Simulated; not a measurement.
```cif
data_structure
_symmetry_space_group_name_H-M 'P 1'
_symmetry_Int_Tables_number 1
_cell_length_a 3.5417
_cell_length_b 3.5417
_cell_length_c 20.5514
_cell_angle_alpha 90.000
_cell_angle_beta 90.000
_cell_angle_gamma 120.000
_cell_volume 223.26
loop_
_atom_site_label
_atom_site_type_symbol
_atom_site_fract_x
_atom_site_fract_y
_atom_site_fract_z
_atom_site_occupancy
Zr1 Zr 0.00000 0.00000 0.27131 1
S1 S 0.33333 0.66667 0.34798 1
S2 S 0.33333 0.66667 0.19463 1
Cl1 Cl 0.66667 0.83333 0.46962 1
```

A point of a scan over the structure, not its minimum; not relaxed (largest force 0.5 eV/Å); PAW files of the earlier set (soft_1); spin-polarised.

The calculation used an electronic-structure code, DFT PBE+D3(BJ), scalar-relativistic, plane waves, PAW.

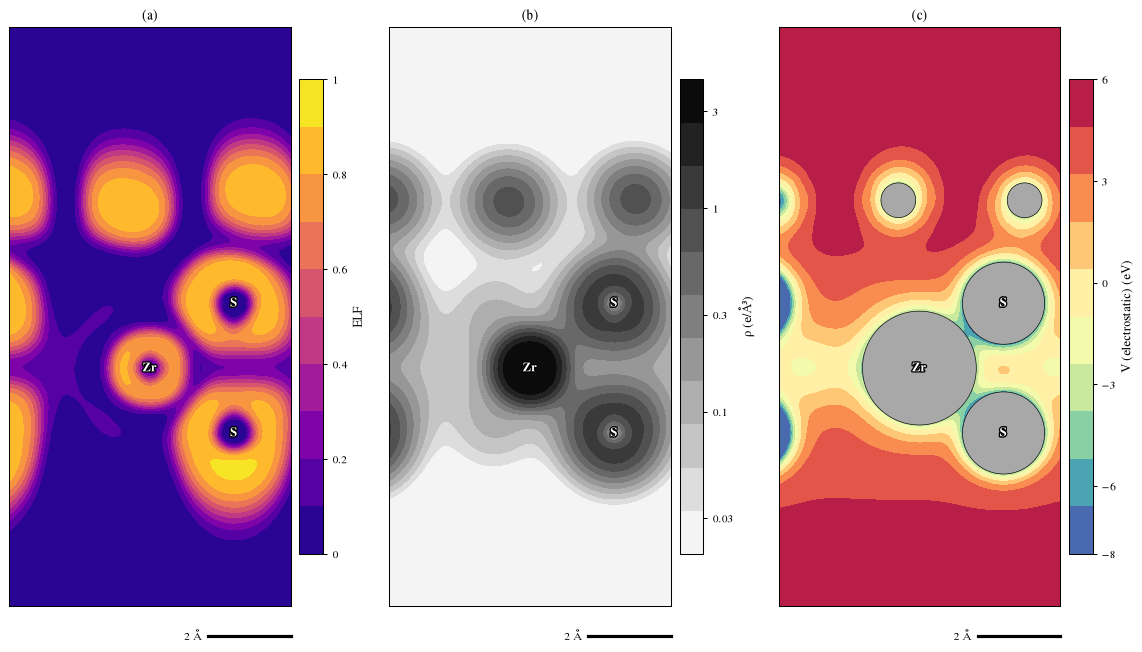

ZrS2Cl (slab). (a) electron localisation function; (b) valence charge density (pseudo); (c) electrostatic potential (local pseudopotential plus Hartree) felt by an electron on the (110) plane of the calculation cell, a cut from vacuum to vacuum. Grey discs cover the atomic cores in the potential map.

In a PAW calculation such maps are meaningful between the atoms, not at the nuclei.

Q: Describe what can be read from this map.

A: The plane passes through Zr and S nuclei. Atoms just off the plane (Cl, 0.9 Å away) can leave unmarked features too. Zr–S (2.58 Å): ρ is about 0.42 e/Å³ halfway; the ELF peaks at about 0.85 in the valence shell of S, 0.8 Å from its nucleus, and is about 0.40 at the midpoint. The density dies away to nearly zero in the vacuum. The ELF also peaks beside Cl, away from the bonds: non-bonding electrons, paired or unpaired. The features right at Zr lie inside the PAW spheres, where the map follows smoothed inner orbitals and isn't to be read closely.

A run of the PBE+D3(BJ) single point behind this (4 atoms in its input) took 26 s (wall time) on one thread of Intel Xeon Platinum 8488C (Sapphire Rapids), with a peak memory of 0.56 GiB. Launch command: `dft run input.yaml --threads 1 --pin off --max-ram 3072MiB --backend cpu --events-out ev --progress --plain --runs-dir out`. The host was shared, so the time is rough. The program was a development build.
